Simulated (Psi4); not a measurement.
# AgBr (SMILES [Br][Ag]): TPSS/def2-TZVPPD (core potential)

What is the vertical ionisation energy of AgBr at TPSS/def2-TZVPPD (core potential)? 

Program for the calculation: Psi4 1.11.

1 further run of the same task is left out (it didn't finish).

### Step 1. The molecule

The species is AgBr (2 atoms), meant as a singlet with charge 0. As SMILES, `[Br][Ag]`. The coordinates come from a PBE0-D4/def2-TZVP relaxation.

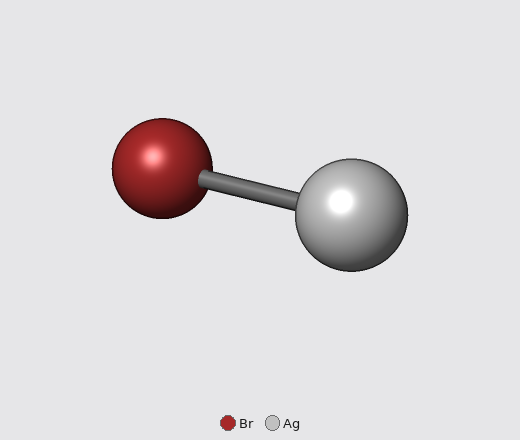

The structure, seen from a chosen angle (bromine red, silver light grey).

### Step 2. Energy and gradient at TPSS/def2-TZVPPD (core potential)

The input, agbr.xyz:

```xyz
2
AgBr
Br     1.040000    -0.393400     0.519100
Ag    -1.010500     0.333200    -0.515000
```

The input, run.py:

```python
import psi4

psi4.set_memory('1600 MB')
psi4.set_num_threads(1)
psi4.set_output_file('output.dat', False)

with open('agbr.xyz') as f:
    atoms = ''.join(f.readlines()[2:])
geom = psi4.geometry('0 1\n' + atoms + 'symmetry c1')

options = {'puream': True, 'e_convergence': 1e-09, 'd_convergence': 1e-08, 'scf_type': 'pk', 'dft_radial_points': 99, 'dft_spherical_points': 590}
psi4.set_options(options)

E, wfn = psi4.gradient("tpss/def2-TZVPPD", molecule=geom, return_wfn=True)
psi4.oeprop(wfn, "LOWDIN_CHARGES", "MAYER_INDICES", "MULLIKEN_CHARGES")
print('gradient / Eh bohr^-1')
print(E.np.round(6))
print(f'energy = {wfn.energy():.10f} Eh')
```

Command:

```console
python run.py
```

output.dat:

```text
[...]
  Running in c1 symmetry.
[...]
  Nuclear repulsion =  146.096271453282725
[...]
  Multiplicity = 1
[...]
  Nalpha       = 27
  Nbeta        = 27
[...]
    Number of basis functions: 113
[...]
   @RKS iter   1: -2720.51869391533091   -1.21499e+00   1.50798e-02 DIIS/ADIIS
[...]
   @RKS iter  12: -2721.03767361773998   -1.09139e-11   4.37835e-09 DIIS
[...]
    Orbital Energies [Eh]
    ---------------------
    Doubly Occupied:
       1A   -481.691060     2A    -61.907814     3A    -55.741939
       4A    -55.739236     5A    -55.739236     6A     -8.437823
       7A     -6.280666     8A     -6.272433     9A     -6.272433
      10A     -3.630533    11A     -2.447418    12A     -2.445211
      13A     -2.445211    14A     -2.439102    15A     -2.439098
      16A     -2.256802    17A     -2.251421    18A     -2.251421
      19A     -0.667958    20A     -0.343638    21A     -0.321324
      22A     -0.321324    23A     -0.307529    24A     -0.307529
      25A     -0.252458    26A     -0.227478    27A     -0.227478
[...]
  @RKS Final Energy: -2721.03767361773998
   => Energetics <=
    Nuclear Repulsion Energy =            146.0962714532827249
    One-Electron Energy =               -4135.5932298054967760
    Two-Electron Energy =                1373.7601862959436403
    DFT Exchange-Correlation Energy =    -105.3009015614694732
    Empirical Dispersion Energy =           0.0000000000000000
    VV10 Nonlocal Energy =                  0.0000000000000000
    Total Energy =                      -2721.0376736177399835
[...]
 Multipole Moments:
 ------------------------------------------------------------------------------------
     Multipole            Electronic (a.u.)      Nuclear  (a.u.)        Total (a.u.)
 ------------------------------------------------------------------------------------
 L = 1.  Multiply by 2.5417464519 to convert [e a0] to [Debye]
 Dipole X            :         -0.0000000           -0.0000000           -0.0000000
 Dipole Y            :          0.0000001           -0.0000000            0.0000001
 Dipole Z            :        -56.9111259           54.9240003           -1.9871256
 Magnitude           :                                                    1.9871256
[...]
  -Total Gradient:
     Atom            X                  Y                   Z
    ------   -----------------  -----------------  -----------------
       1        0.000000000000     0.000000000137    -0.000201565491
       2        0.000000000000    -0.000000000137     0.000198220807
[...]
  Mulliken Charges: (a.u.)
   Center  Symbol    Alpha    Beta     Spin     Total
       1    BR    17.60376 17.60376  0.00000 -0.20752
       2    AG     9.39624  9.39624  0.00000  0.20752
   Total alpha = 27.00000, Total beta = 27.00000, Total charge =  0.00000
  Lowdin Charges: (a.u.)
   Center  Symbol    Alpha    Beta     Spin     Total
       1    BR    17.66224 17.66224  0.00000 -0.32448
       2    AG     9.33776  9.33776  0.00000  0.32448
  Total alpha = 27.00000, Total beta = 27.00000, Total charge = -0.00000
[...]
```

The script printed:

```text
gradient / Eh bohr^-1
[[ 0.        0.       -0.000202]
 [ 0.       -0.        0.000198]]
energy = -2721.0376736177 Eh
```

Run time: 46 s. Hardware: 1 thread of Intel Xeon Platinum 8259CL at 2.50GHz (Skylake/Cascade Lake), shared host; peak memory 0.69 GiB.

### Step 3. The doublet cation at the same level

The input, agbr.json:

```json
{
  "schema_name": "qcschema_input",
  "schema_version": 1,
  "molecule": {
    "schema_name": "qcschema_molecule",
    "schema_version": 2,
    "symbols": ["Br", "Ag"],
    "geometry": [1.96531517, -0.74341826, 0.98095683, -1.90956825, 0.62965674, -0.97320895],
    "molecular_charge": 1,
    "molecular_multiplicity": 2,
    "fix_symmetry": "c1"
  },
  "driver": "gradient",
  "model": {
    "method": "tpss",
    "basis": "def2-TZVPPD"
  },
  "keywords": {
    "reference": "uks",
    "puream": true,
    "e_convergence": 1e-09,
    "d_convergence": 1e-08,
    "scf_type": "pk",
    "dft_radial_points": 99,
    "dft_spherical_points": 590,
    "maxiter": 100,
    "scf_properties": ["MULLIKEN_CHARGES", "DIPOLE", "QUADRUPOLE"]
  }
}
```

Command:

```console
psi4 --qcschema agbr.json -n 1 --memory 1600MB
```

stdout:

```text
[...]
    !!!  WARNING: ECP capability is in beta. Please check occupations closely.  !!!
[...]
  Running in c1 symmetry.
[...]
  Nuclear repulsion =  146.096271574154741
[...]
  Multiplicity = 2
[...]
  Nalpha       = 27
  Nbeta        = 26
[...]
    Number of basis functions: 113
[...]
   @UKS iter   1: -2719.96106324433595   -6.51447e-01   1.58687e-02 DIIS/ADIIS
[...]
   @UKS iter  14: -2720.68606551238690   -7.59428e-11   5.75756e-09 DIIS
[...]
   @S^2 Observed:                7.529839453E-01
[...]
  @UKS Final Energy: -2720.68606551238690
   => Energetics <=
    Nuclear Repulsion Energy =            146.0962715741547413
    One-Electron Energy =               -4120.2317817238981661
    Two-Electron Energy =                1358.4858407850288131
    DFT Exchange-Correlation Energy =    -105.0363961476725478
    Empirical Dispersion Energy =           0.0000000000000000
    VV10 Nonlocal Energy =                  0.0000000000000000
    Total Energy =                      -2720.6860655123869037
[...]
 Multipole Moments:
 ------------------------------------------------------------------------------------
     Multipole            Electronic (a.u.)      Nuclear  (a.u.)        Total (a.u.)
 ------------------------------------------------------------------------------------
 L = 1.  Multiply by 2.5417464519 to convert [e a0] to [Debye]
 Dipole X            :          0.0000003           -0.0000000            0.0000003
 Dipole Y            :         -0.0000008            0.0000000           -0.0000008
 Dipole Z            :        -55.8514822           54.9240003           -0.9274819
 Magnitude           :                                                    0.9274819
 L = 2.  Multiply by 1.3450342976 to convert [e a0^2] to [Debye ang]
 Quadrupole XX       :        -25.0376316            0.0000000          -25.0376316
 Quadrupole XY       :         -0.4282846           -0.0000000           -0.4282846
[...]
  Mulliken Charges: (a.u.)
   Center  Symbol    Alpha    Beta     Spin     Total
       1    BR    17.75144 16.83248  0.91896  0.41607
       2    AG     9.24856  9.16752  0.08104  0.58393
   Total alpha = 27.00000, Total beta = 26.00000, Total charge =  1.00000
[...]
  -Total Gradient:
     Atom            X                  Y                   Z
    ------   -----------------  -----------------  -----------------
       1       -0.000000000988     0.000000003843    -0.009765558933
       2        0.000000000989    -0.000000003841     0.009758446145
[...]
```

The result, in JSON:

```text
{
 "driver": "gradient",
 "model": {
  "method": "tpss",
  "basis": "def2-TZVPPD"
 },
 "success": true,
 "return_result": [-9.884280422695847e-10, 3.842568944831535e-09, -0.009765558932766566, 9.889339757086364e-10, -3.84093853023452e-09, 0.009758446144846111],
 "properties": {
  "calcinfo_nbasis": 113,
  "calcinfo_nmo": 113,
  "calcinfo_nalpha": 27,
  "calcinfo_nbeta": 26,
  "calcinfo_natom": 2,
  "nuclear_repulsion_energy": 146.09627157415474,
  "return_energy": -2720.686065512387,
  "return_gradient": [-9.884280422695847e-10, 3.842568944831535e-09, -0.009765558932766566, 9.889339757086364e-10, -3.84093853023452e-09, 0.009758446144846111],
  "scf_one_electron_energy": -4120.231781723898,
  "scf_two_electron_energy": 1358.4858407850288,
  "scf_xc_energy": -105.03639614767255,
  "scf_dipole_moment": [2.665569542956535e-07, -7.77692435990763e-07, -0.9274818652570715],
  "scf_total_energy": -2720.686065512387,
  "scf_total_gradient": [-9.884280422695847e-10, 3.842568944831535e-09, -0.009765558932766566, 9.889339757086364e-10, -3.84093853023452e-09, 0.009758446144846111],
  "scf_iterations": 14
 }
}
```

Run time: 60 s. Hardware: 1 thread of Intel Xeon Platinum 8259CL at 2.50GHz (Skylake/Cascade Lake), shared host; peak memory 0.69 GiB.

### Step 4. What came out

At TPSS/def2-TZVPPD (core potential):

| quantity | value |
| --- | --- |
| singlet AgBr: total energy | -2721.03767 Eh |
| singlet AgBr: dipole moment | 5.05 D |
| singlet AgBr: HOMO energy | -6.19 eV |
| singlet AgBr: LUMO energy | -3.84 eV |
| singlet AgBr: HOMO–LUMO gap | 2.35 eV |
| singlet AgBr: largest force on an atom | 0.010 eV/Å |
| doublet cation: total energy | -2720.68607 Eh |
| doublet cation: HOMO energy (highest over α and β) | -13.31 eV |
| doublet cation: LUMO energy (lowest over α and β) | -12.98 eV |
| doublet cation: ⟨S²⟩ | 0.753 |
| doublet cation: largest force on an atom | 0.502 eV/Å |
| vertical ionisation energy (to the doublet cation) | 9.568 eV |

In words: Removing an electron at fixed nuclei costs 9.57 eV (923 kJ/mol). The negative HOMO energy of the first species, 6.19 eV, lies 3.38 eV below that difference.
